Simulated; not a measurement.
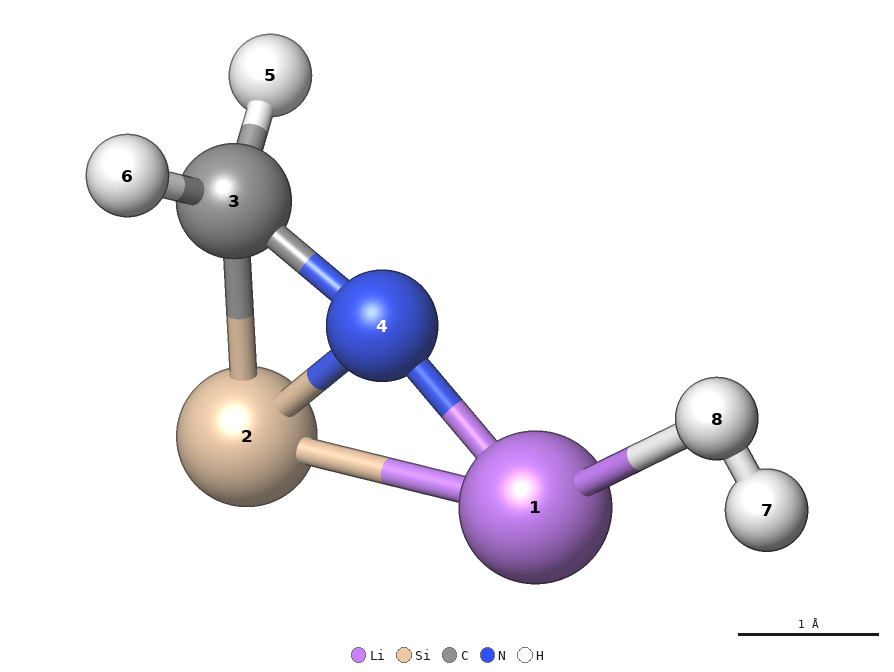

Numbered structure. The computed structure is the end point of a PBE0-D4/def2-TZVP optimisation. No frequency run is at hand to confirm it as a minimum.

### Which bond is the longest?

Li1–Si2, 2.519 Å.

### What is the dihedral angle Li1–Si2–C3–N4?

0° in size, that is syn (eclipsed).

Cost: the PBE0-D4/def2-TZVP run behind this (8 atoms in its input) took 76 s on 2 threads of Intel Xeon Platinum 8488C. The host was shared with other jobs. The program was a development build.
